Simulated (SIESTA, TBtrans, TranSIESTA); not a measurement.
**Transport through 4 layers of LiF(001) between Al(100) leads (relaxed at zero bias, lead layers held)**

A study of how the conductance of 4 layers of LiF(001) between Al(100) leads (relaxed at zero bias, lead layers held) changes with the level of theory. The current runs along the third cell vector; the first and last atoms are layers of the leads.

Main program and level: SIESTA 5.4.2, TranSIESTA 5.4.2 and TBtrans 5.4.2; PBE, numerical atomic orbitals (DZP), PseudoDojo norm-conserving files converted to PSML; other levels are named step by step, in the first sound run; inputs show where later runs differ.

### 1. The structure

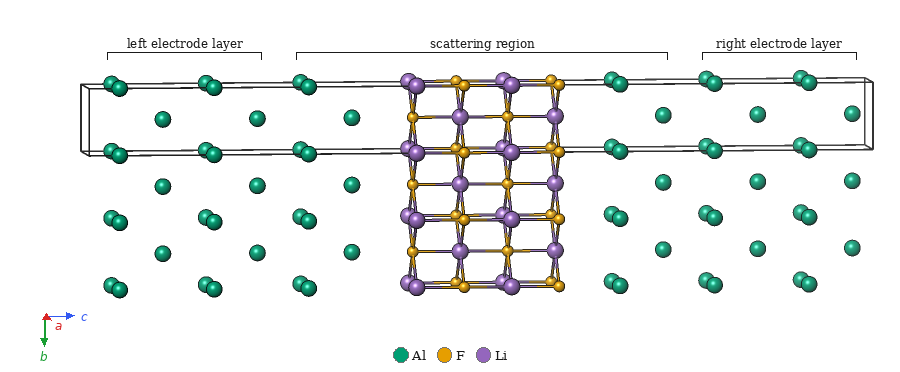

The starting structure, seen from the side, with the c axis across the page (aluminium teal, fluorine orange, lithium purple). 1×3×1 cells are drawn. Some periodic images of atoms are drawn too.

The cell holds 20 atoms: 12 Al, 4 F and 4 Li. Cell: a = 2.857 Å, b = 2.857 Å, c = 33.510 Å, α = 90.0°, β = 90.0°, γ = 90.0°. Regions: left electrode layer, 4 atoms (4 Al); scattering region, 12 atoms (4 Al, 4 F and 4 Li); right electrode layer, 4 atoms (4 Al). The structure's axis is c.

### 2. Relaxing the channel

Contact distances set the coupling to the leads, so they are relaxed before any transport step; the lead layers are held so that they stay copies of the electrode cell.

RELAX.fdf

```
SystemLabel RELAX
NumberOfAtoms 20
NumberOfSpecies 3
%block ChemicalSpeciesLabel
  1 13 Al
  2 9 F
  3 3 Li
%endblock ChemicalSpeciesLabel
LatticeConstant 1.0 Ang
%block LatticeVectors
  2.856711 0.000000 0.000000
  0.000000 2.856711 0.000000
  0.000000 0.000000 33.510000
%endblock LatticeVectors
AtomicCoordinatesFormat Ang
%block AtomicCoordinatesAndAtomicSpecies
  0.000000 0.000000 1.010000 1
  1.428356 1.428356 3.030000 1
  0.000000 0.000000 5.050000 1
  1.428356 1.428356 7.070000 1
  0.000000 0.000000 9.090000 1
  1.428356 1.428356 11.110000 1
  1.428356 1.428356 13.710000 2
  0.000000 0.000000 13.710000 3
  0.000000 0.000000 15.740000 2
  1.428356 1.428356 15.740000 3
  1.428356 1.428356 17.770000 2
  0.000000 0.000000 17.770000 3
  0.000000 0.000000 19.800000 2
  1.428356 1.428356 19.800000 3
  0.000000 0.000000 22.400000 1
  1.428356 1.428356 24.420000 1
  0.000000 0.000000 26.440000 1
  1.428356 1.428356 28.460000 1
  0.000000 0.000000 30.480000 1
  1.428356 1.428356 32.500000 1
%endblock AtomicCoordinatesAndAtomicSpecies
XC.Functional GGA
XC.Authors PBE
PAO.BasisSize DZP
PAO.EnergyShift 0.01 Ry
PAO.SplitNorm 0.15
Mesh.Cutoff 250 Ry
ElectronicTemperature 800 K
Spin non-polarized
MaxSCFIterations 70
SCF.MustConverge true
SCF.DM.Tolerance 0.001
SCF.H.Tolerance 0.01 eV
SCF.Mixer.Method Pulay
SCF.Mixer.Weight 0.05
SCF.Mixer.History 10
WriteMullikenPop 1
PAO.Polarization.NonPerturbative true
%block kgrid.MonkhorstPack
  6 0 0 0.0
  0 6 0 0.0
  0 0 2 0.0
%endblock kgrid.MonkhorstPack
Diag.ParallelOverK true
MD.TypeOfRun Broyden
MD.Steps 16
MD.MaxForceTol 0.08 eV/Ang
MD.MaxDispl 0.15 Ang
Geometry.Must.Converge false
WriteForces true
WriteMDXmol true
%block Geometry.Constraints
  atom [1 -- 4]
  atom [17 -- 20]
%endblock Geometry.Constraints
```

The run is started by

```
OMP_NUM_THREADS=1 mpirun -n 4 siesta RELAX.fdf > relax.out
```

Log:

```text
[set-up: chosen lines alone; mixer, timer, moment and ruler lines and repeats of a warning are left out throughout]
                           *  WELCOME TO SIESTA  *
reinit: Reading from file RELAX.fdf
reinit: System Label: RELAX
Semicore shell(s) with  2 electrons included in the valence for Li
%block PAO.Basis                 # Define Basis set
# WARNING: This information might be incomplete!
Al                    3                    # Species label, number of l-shells
 n=3   0   2                         # n, l, Nzeta
   6.130      4.449
   1.000      1.000
 n=3   1   2                         # n, l, Nzeta
   7.969      5.883
   1.000      1.000
 n=3   2   1                         # n, l, Nzeta
   7.969
   1.000
F                     3                    # Species label, number of l-shells
 n=2   0   2                         # n, l, Nzeta
   3.215      2.050
   1.000      1.000
 n=2   1   2                         # n, l, Nzeta
   3.929      2.489
   1.000      1.000
 n=3   2   1                         # n, l, Nzeta
   3.929
   1.000
Li                    3                    # Species label, number of l-shells
 n=1   0   1                         # n, l, Nzeta
   2.447
   1.000
 n=2   0   2                         # n, l, Nzeta
   8.986      6.783
   1.000      1.000
 n=2   1   1                         # n, l, Nzeta
   8.986
   1.000
%endblock PAO.Basis
siesta: System type = bulk
initatomlists: Number of atoms, orbitals, and projectors:     20   232   300
redata: Spin configuration                          = none
redata: Mesh Cutoff                                 =   250.0000 Ry
redata: Max. number of SCF Iter                     =       70
Total number of electrons:    76.000000
siesta: k-grid: Number of k-points = 46
  [ 1 -- 4 ]
  [ 17 -- 20 ]
                        Begin Broyden opt. move =      0
Attempting to read DM from file... Failed...
InitMesh: MESH = 30 x 30 x 320 = 288000
InitMesh: Mesh cutoff (required, used) =   250.000   252.031 Ry
[...]
iscf     Eharris(eV)        E_KS(eV)     FreeEng(eV)     dDmax    Ef(eV) dHmax(eV)
   scf:    1    -4183.630205    -4229.673539    -4229.757725  1.261281 -4.691127 20.111139
   scf:    2    -4186.207367    -4220.865868    -4220.951840  0.058984 -4.936951 30.369899
   scf:    3    -4224.759117    -4232.372388    -4232.462080  0.058574 -4.853256 12.117674
   scf:    4    -4234.129294    -4233.498822    -4233.592179  0.014119 -5.006858  5.782427
   scf:    5    -4233.970977    -4233.819637    -4233.912279  0.024364 -5.212546  1.625784
   scf:    6    -4233.922049    -4233.900008    -4233.990340  0.017741 -5.292850  0.305105
   scf:    7    -4233.808972    -4233.879113    -4233.969336  0.014160 -5.335940  1.339355
   scf:    8    -4233.927788    -4233.911567    -4234.002150  0.004727 -5.327541  0.449082
   scf:    9    -4233.916691    -4233.915273    -4234.005961  0.001649 -5.323671  0.262458
   scf:   10    -4233.900631    -4233.911992    -4234.003188  0.009154 -5.321297  0.556946
   scf:   11    -4233.683946    -4233.852213    -4233.942364  0.015821 -5.359099  1.948313
   scf:   12    -4233.916267    -4233.919095    -4234.010034  0.006076 -5.333724  0.112206
[... 41 or more further cycles, with the geometry moves between them ...]
   scf:    7    -4233.937090    -4233.923951    -4234.014587  0.001630 -5.452014  1.390153
   scf:    8    -4233.921068    -4233.922523    -4234.013126  0.000241 -5.454525  1.447380
   scf:    9    -4233.922011    -4233.922267    -4234.012865  0.000041 -5.454949  1.457578
mix: Pulay -- inversion failed, > SVD [rank/size] 4 / 8
   scf:   10    -4233.934445    -4233.928724    -4234.019340  0.000982 -5.445668  1.200560
   scf:   11    -4233.935947    -4233.932519    -4234.023175  0.000768 -5.437986  0.999927
   scf:   12    -4233.939403    -4233.937092    -4234.027825  0.001221 -5.428321  0.665665
   scf:   13    -4233.940982    -4233.940224    -4234.031297  0.003755 -5.390700  0.042471
   scf:   14    -4233.939697    -4233.940104    -4234.031294  0.000553 -5.392505  0.042448
   scf:   15    -4233.940198    -4233.940290    -4234.031319  0.000585 -5.390565  0.035418
   scf:   16    -4233.940213    -4233.940285    -4234.031384  0.000288 -5.391836  0.015426
   scf:   17    -4233.940289    -4233.940287    -4234.031385  0.000027 -5.391754  0.011047
   scf:   18    -4233.940291    -4233.940290    -4234.031387  0.000058 -5.391560  0.001611
SCF Convergence by DM+H criterion
max |DM_out - DM_in|         :     0.0000579013
max |H_out - H_in|      (eV) :     0.0016109233
SCF cycle converged after 18 iterations
[...]
siesta: E_KS(eV) =            -4233.9403
[...]
Max    0.073300    constrained
[...]
outcoor: Relaxed atomic coordinates (Ang):
[...]
siesta: Final energy (eV):
siesta:  Band Struct. =   -1264.847887
siesta:       Kinetic =    2620.755927
siesta:       Hartree =   14395.517937
siesta:         Edftu =       0.000000
siesta:       Eso     =       0.000000
siesta:    Ext. field =       0.000000
siesta:         Exch. =   -1050.578026
siesta:         Corr. =     -95.030828
siesta:     Bulk bias =       0.000000
siesta:   Exch.-corr. =   -1145.608854
siesta:  Ion-electron =  -31404.121934
siesta:       Ion-ion =   11299.516634
siesta:       Ekinion =       0.000000
siesta: D3 dispersion =       0.000000
siesta:         Total =   -4233.940290
siesta:         Fermi =      -5.391560
siesta: Atomic forces (eV/Ang):
siesta:      1    0.000001    0.000001   -0.093845
siesta:      2   -0.000001   -0.000001    0.030687
siesta:      3    0.000001    0.000001    0.077141
siesta:      4   -0.000001   -0.000001   -0.144680
siesta:      5   -0.000000   -0.000000   -0.021989
siesta:      6    0.000000    0.000000    0.065843
siesta:      7   -0.000000    0.000000   -0.037994
siesta:      8   -0.000000   -0.000000    0.072470
siesta:      9   -0.000001   -0.000001    0.073300
siesta:     10   -0.000000   -0.000000    0.045426
siesta:     11    0.000001    0.000001   -0.073097
siesta:     12   -0.000000   -0.000000   -0.045598
siesta:     13   -0.000001   -0.000001    0.038223
siesta:     14    0.000001    0.000001   -0.072574
siesta:     15   -0.000000   -0.000000   -0.064990
siesta:     16    0.000000    0.000000    0.022174
siesta:     17    0.000001    0.000001    0.144674
siesta:     18   -0.000001   -0.000001   -0.077217
siesta:     19    0.000001    0.000001   -0.031024
siesta:     20   -0.000001   -0.000001    0.093063
siesta: ----------------------------------------
siesta:    Tot   -0.000002   -0.000001   -0.000010
[...]
WARNING: BASIS_ENTHALPY and BASIS_HARRIS_ENTHALPY files are deprecated. They will be removed in future releases.
[...]
Mulliken Atomic Populations:
Atom #   charge [q] valence [e]  Species
     1    -0.002798    3.002798  Al
     2     0.005919    2.994081  Al
     3     0.014362    2.985638  Al
     4     0.025526    2.974474  Al
     5    -0.059024    3.059024  Al
     6     0.075258    2.924742  Al
     7    -0.336322    7.336322  F
     8     0.287326    2.712674  Li
     9    -0.395463    7.395463  F
    10     0.385189    2.614811  Li
    11    -0.395464    7.395464  F
    12     0.385189    2.614811  Li
    13    -0.336319    7.336319  F
    14     0.287325    2.712675  Li
    15     0.075277    2.924723  Al
    16    -0.059022    3.059022  Al
    17     0.025520    2.974480  Al
    18     0.014362    2.985638  Al
    19     0.005938    2.994062  Al
    20    -0.002780    3.002780  Al
--------------------
 Total     0.000000
[...]
Job completed
Job completed
```

Elapsed: 3.6 min, on 4 MPI ranks of Arm Neoverse V1, shared host; peak memory 1.2 GiB.

The steps of the relaxation:

```csv
step,energy less that of the first step (eV)
1,0.0000
2,-0.0020
3,-0.0088
4,-0.0115
```

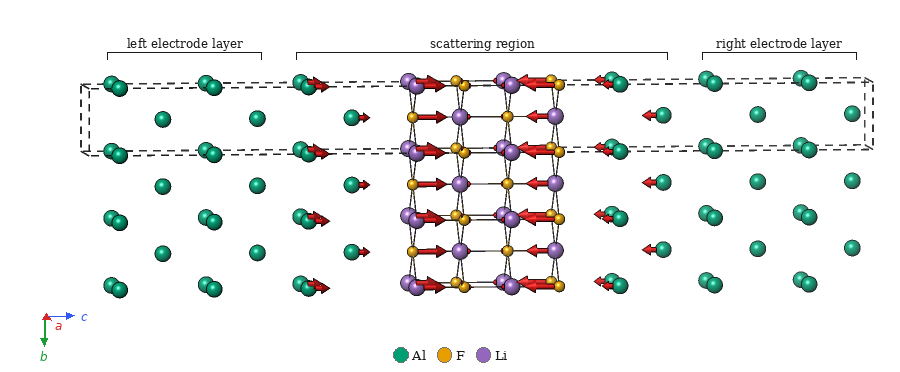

Displacements in the relaxation, exaggerated; the longest in the cell stands for 0.06 Å. 1×3×1 cells are drawn. Some periodic images of atoms are drawn too.

The atoms that moved most (Å):

```
atom     dx     dy      dz  length
 F13  0.000  0.000  -0.064   0.064
  F7  0.000  0.000   0.064   0.064
Li14  0.000  0.000  -0.048   0.048
 Li8  0.000  0.000   0.048   0.048
Al16  0.000  0.000  -0.031   0.031
 Al5  0.000  0.000   0.031   0.031
Al15  0.000  0.000  -0.025   0.025
 Al6  0.000  0.000   0.025   0.025
```

Final coordinates:

```xyz
20
Lattice="2.8567 0.0000 0.0000 0.0000 2.8567 0.0000 0.0000 0.0000 33.5100" Properties=species:S:1:pos:R:3 pbc="T T T"
Al    0.0000    0.0000    1.0100
Al    1.4284    1.4284    3.0300
Al    0.0000    0.0000    5.0500
Al    1.4284    1.4284    7.0700
Al    0.0000    0.0000    9.1213
Al    1.4284    1.4284   11.1345
F     1.4284    1.4284   13.7736
Li    0.0000    0.0000   13.7583
F     0.0000    0.0000   15.7455
Li    1.4284    1.4284   15.7488
F     1.4284    1.4284   17.7645
Li    0.0000    0.0000   17.7611
F     0.0000    0.0000   19.7364
Li    1.4284    1.4284   19.7517
Al    0.0000    0.0000   22.3754
Al    1.4284    1.4284   24.3886
Al    0.0000    0.0000   26.4400
Al    1.4284    1.4284   28.4600
Al    0.0000    0.0000   30.4800
Al    1.4284    1.4284   32.5000
```

Numbers from this step:

```
free energy                            : -4234.0314 eV
Fermi energy                           : -5.392 eV
orbitals                               : 232
largest force component on a free atom : 0.0733 eV/Å
geometry steps                         : 5
```

The path lists 4 of the run's 5 geometries; the energy of the last one is missing from the table. From the first geometry to the last the energy changes by -0.0210 eV.

### 3. The electrode

This step: PBE, numerical atomic orbitals (DZP), PseudoDojo norm-conserving files converted to PSML; periodic bulk run (SIESTA 5.4.2).

System of this step: principal layer of the lead. It takes space group Fm-3m (No. 225, cubic). Conventional cell: a = 4.040 Å, b = 4.040 Å, c = 4.040 Å, α = 90.00°, β = 90.00°, γ = 90.00°. Al has 12 Al at 2.86 Å nearest.

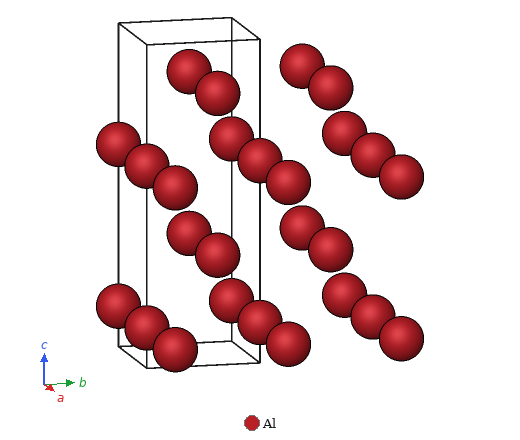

The cell of this step (aluminium red). 2×2×1 cells are drawn. Some periodic images of atoms are drawn too.

The half-infinite leads enter through self-energies, which come from the Hamiltonian of one bulk principal layer. This run also gives the lead's Fermi level, to which the junction is matched.

ELEC.fdf

```
SystemLabel ELEC
NumberOfAtoms 4
NumberOfSpecies 3
%block ChemicalSpeciesLabel
  1 13 Al
  2 9 F
  3 3 Li
%endblock ChemicalSpeciesLabel
LatticeConstant 1.0 Ang
%block LatticeVectors
  2.856711 0.000000 0.000000
  0.000000 2.856711 0.000000
  0.000000 0.000000 8.080000
%endblock LatticeVectors
AtomicCoordinatesFormat Ang
%block AtomicCoordinatesAndAtomicSpecies
  0.000000 0.000000 1.010000 1
  1.428356 1.428356 3.030000 1
  0.000000 0.000000 5.050000 1
  1.428356 1.428356 7.070000 1
%endblock AtomicCoordinatesAndAtomicSpecies
XC.Functional GGA
XC.Authors PBE
PAO.BasisSize DZP
PAO.EnergyShift 0.01 Ry
PAO.SplitNorm 0.15
Mesh.Cutoff 300 Ry
ElectronicTemperature 300 K
Spin non-polarized
MaxSCFIterations 200
SCF.MustConverge true
SCF.DM.Tolerance 0.0001
SCF.H.Tolerance 0.001 eV
SCF.Mixer.Method Pulay
SCF.Mixer.Weight 0.05
SCF.Mixer.History 10
WriteMullikenPop 1
PAO.Polarization.NonPerturbative true
%block kgrid.MonkhorstPack
  10 0 0 0.0
  0 10 0 0.0
  0 0 12 0.0
%endblock kgrid.MonkhorstPack
Diag.ParallelOverK true
TS.HS.Save true
TS.DE.Save true
```

The run is started by

```
OMP_NUM_THREADS=1 mpirun -n 4 siesta ELEC.fdf > dzp.lead.out
```

Log:

```text
[set-up: chosen lines alone; mixer, timer, moment and ruler lines and repeats of a warning are left out throughout]
                           *  WELCOME TO SIESTA  *
reinit: Reading from file ELEC.fdf
reinit: System Label: ELEC
Semicore shell(s) with  2 electrons included in the valence for Li
%block PAO.Basis                 # Define Basis set
# WARNING: This information might be incomplete!
Al                    3                    # Species label, number of l-shells
 n=3   0   2                         # n, l, Nzeta
   6.130      4.449
   1.000      1.000
 n=3   1   2                         # n, l, Nzeta
   7.969      5.883
   1.000      1.000
 n=3   2   1                         # n, l, Nzeta
   7.969
   1.000
F                     3                    # Species label, number of l-shells
 n=2   0   2                         # n, l, Nzeta
   3.215      2.050
   1.000      1.000
 n=2   1   2                         # n, l, Nzeta
   3.929      2.489
   1.000      1.000
 n=3   2   1                         # n, l, Nzeta
   3.929
   1.000
Li                    3                    # Species label, number of l-shells
 n=1   0   1                         # n, l, Nzeta
   2.447
   1.000
 n=2   0   2                         # n, l, Nzeta
   8.986      6.783
   1.000      1.000
 n=2   1   1                         # n, l, Nzeta
   8.986
   1.000
%endblock PAO.Basis
siesta: System type = bulk
initatomlists: Number of atoms, orbitals, and projectors:      4    52    72
redata: Spin configuration                          = none
redata: Mesh Cutoff                                 =   300.0000 Ry
redata: Max. number of SCF Iter                     =      200
Total number of electrons:    12.000000
siesta: k-grid: Number of k-points = 660
Attempting to read DM from file... Failed...
InitMesh: MESH = 30 x 30 x 90 = 81000
InitMesh: Mesh cutoff (required, used) =   300.000   304.798 Ry
[...]
iscf     Eharris(eV)        E_KS(eV)     FreeEng(eV)     dDmax    Ef(eV) dHmax(eV)
   scf:    1     -239.732857     -251.547858     -251.552398  1.131034 -4.500841  0.074082
   scf:    2     -251.548938     -251.548399     -251.552944  0.003595 -4.502513  0.070202
   scf:    3     -251.557580     -251.553121     -251.557740  0.062953 -4.533149  0.000915
   scf:    4     -251.553123     -251.553122     -251.557741  0.000472 -4.533043  0.000516
   scf:    5     -251.553123     -251.553123     -251.557741  0.000199 -4.533286  0.000025
   scf:    6     -251.553123     -251.553123     -251.557741  0.000006 -4.533297  0.000004
SCF Convergence by DM+H criterion
max |DM_out - DM_in|         :     0.0000064441
max |H_out - H_in|      (eV) :     0.0000042271
SCF cycle converged after 6 iterations
[...]
siesta: E_KS(eV) =             -251.5531
[...]
Max    0.000401    constrained
[...]
siesta: Final energy (eV):
siesta:  Band Struct. =    -109.039020
siesta:       Kinetic =      91.805628
siesta:       Hartree =       0.373623
siesta:         Edftu =       0.000000
siesta:       Eso     =       0.000000
siesta:    Ext. field =       0.000000
siesta:         Exch. =    -100.535441
siesta:         Corr. =     -17.319433
siesta:     Bulk bias =       0.000000
siesta:   Exch.-corr. =    -117.854874
siesta:  Ion-electron =     -83.554681
siesta:       Ion-ion =    -142.322819
siesta:       Ekinion =       0.000000
siesta: D3 dispersion =       0.000000
siesta:         Total =    -251.553123
siesta:         Fermi =      -4.533297
[...]
WARNING: BASIS_ENTHALPY and BASIS_HARRIS_ENTHALPY files are deprecated. They will be removed in future releases.
[...]
Mulliken Atomic Populations:
Atom #   charge [q] valence [e]  Species
     1     0.000000    3.000000  Al
     2    -0.000000    3.000000  Al
     3     0.000000    3.000000  Al
     4    -0.000000    3.000000  Al
--------------------
 Total    -0.000000
[...]
Job completed
Job completed
```

Run time: 16 s. Hardware: 4 MPI ranks; peak memory 0.78 GiB.

This step gave:

- free energy: -251.5577 eV
- Fermi energy: -4.533 eV
- orbitals: 52
- largest coupling past the next principal layer: 0 eV

SIESTA lists orbital radii in bohr. The longest on the lead's atoms, 7.97 bohr, is 4.22 Å, so two such orbitals overlap up to 8.43 Å; the nearest atoms of layers two apart are 10.30 Å apart. The projectors of the pseudopotentials let the Hamiltonian reach a little farther than the overlap.

The open system couples each principal layer to its neighbours alone. The stored Hamiltonian has no element past the next layer.

(Continued in part 2 of 4.)

[Logs are printed without paths, hosts, clocks, repeated set-up lines and the standing remarks that a program may print on its own settings, such as how far it seeks lower states.]

[Hosts, paths, dates, database ids (printed as entryN), source tags and the programs' standing remarks are cut or masked in the printed files.]

[The hand estimate by Mott's formula is printed only where it lies within 25 % of the full integral.]
